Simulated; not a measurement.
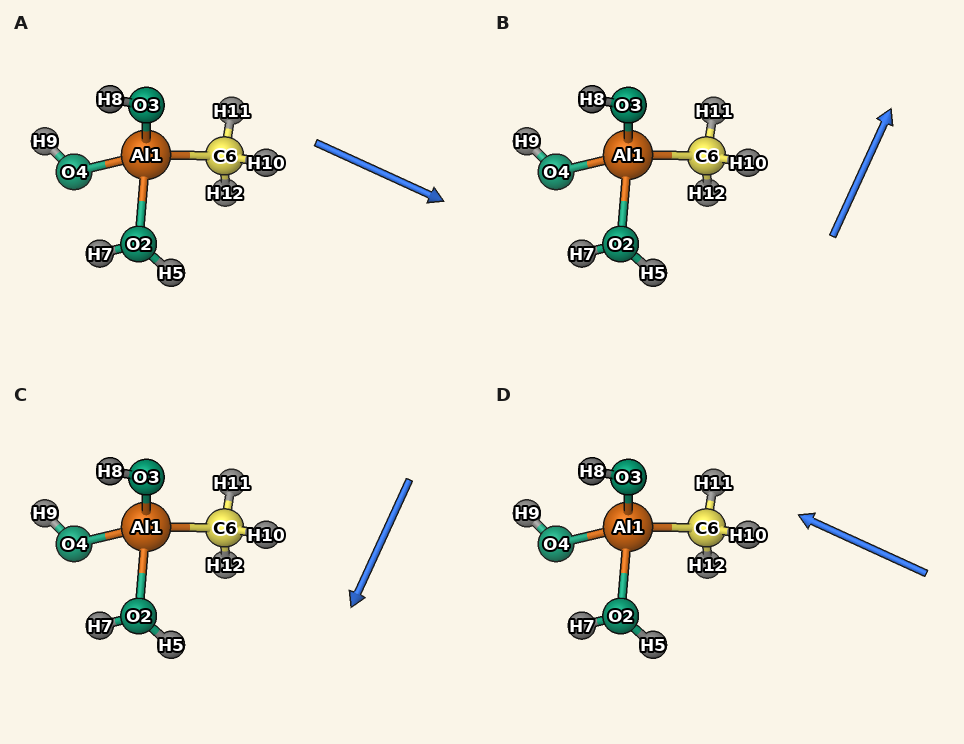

The same molecule four times, each with an arrow. The geometry was computed by an optimisation with PBE0-D4/def2-TZVP. Properties computed with RKS PBE0-D4/def2-TZVP.

**Which arrow points along the dipole moment, from the negative to the positive end?**

C. The dipole moment is 3.34 D; it points from the side of H11 to the side of H7 (the outermost atoms at the two ends).

Run time: the PBE0-D4/def2-TZVP run behind this (12 atoms in its input) took 36 s (wall time) on 8 threads of Intel Xeon at 2.6 GHz. The host was shared, and the program was a development build.
